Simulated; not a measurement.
## Electronic structure of SiF in real space

```
Si F
1.0
     3.96985    0.00000    0.00000
    -1.98493    3.43800    0.00000
     0.00000    0.00000   18.88341
Si F
6 6
Direct
  0.00000 0.00000 0.18517
  0.66667 0.33333 0.51851
  0.33333 0.66667 0.85184
  0.66667 0.33333 0.14816
  0.33333 0.66667 0.48149
  0.00000 0.00000 0.81483
  0.00000 0.00000 0.27136
  0.66667 0.33333 0.60469
  0.33333 0.66667 0.93803
  0.66667 0.33333 0.06197
  0.33333 0.66667 0.39531
  0.00000 0.00000 0.72864
```

Space group R-3m; a generated structure, not necessarily the stable one.

Method: DFT PBE, scalar-relativistic, plane waves, PAW.

Core electrons are frozen (PAW), and the valence fields are smoothed inside the atomic spheres.

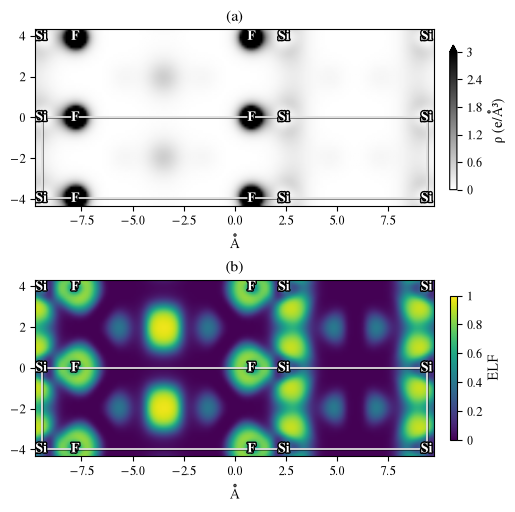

Figure 1. (a) valence electron density; (b) ELF on the (11̄0) plane of the conventional cell.

What do the fields say about this system?

- Atoms in the plane: Si and F.
- Si–F (1.63 Å): ρ at the midpoint is about 1.1 e/Å³; the ELF peaks at about 0.80 between the atoms: a polar covalent bond.
- The density dies away to nearly zero in the voids.
- The ELF also peaks beside F, away from the bonds: lone-pair regions.

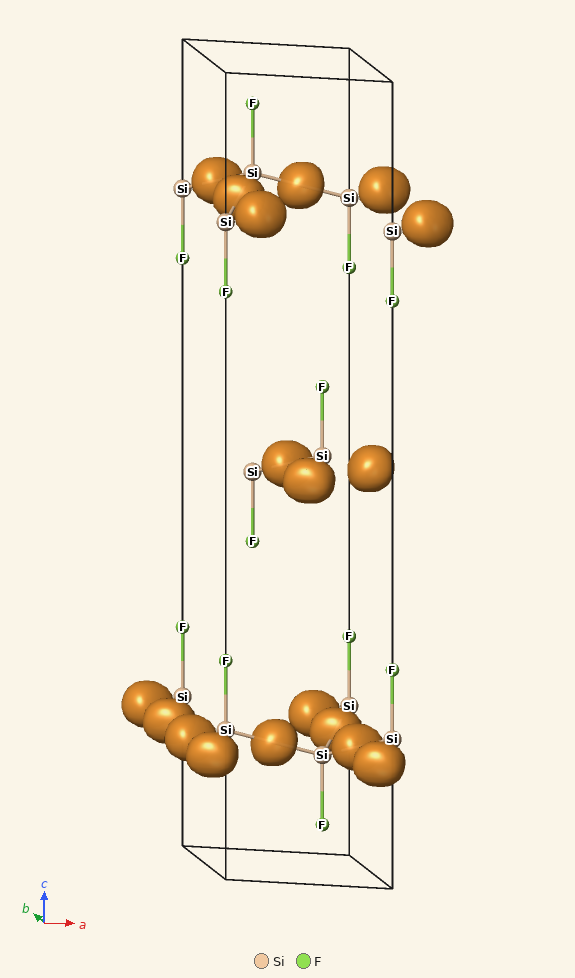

Figure 2. Isosurface of the ELF at 0.9 (orange), seen slightly off an axis. Core shells and regions of very low density are left out. Sticks mark near contacts.

Describe the localisation domains.

The surface consists of nine regions between bonded Si–Si atoms (shared pairs), counted in one cell of 12 atoms. Any copies at cell faces, edges or corners count once.


 Si–Si (2.40 Å): the ELF peaks at about 1 between the atoms: localised, covalent bonding.

Does the calculation give a band gap?

It is gapped, with a Kohn–Sham gap of 0.55 eV on the k-point mesh, an upper bound to the gap of this method.

Which way does charge flow, and how much by Bader's partition?

Electrons move from Si towards F. Bader charges: Si +0.85 and F −0.85 e.

Cost: the PBE single point behind this (4 atoms in its input) took 75 s of wall time on one thread of Intel Xeon 6975P-C (Granite Rapids), with a peak memory of 0.86 GiB. The command was `dft run input.yaml --threads 1 --pin off --max-ram 2560MiB --backend cpu --events-out ev --progress --plain --runs-dir out`. The host was shared, and the program was a development build.
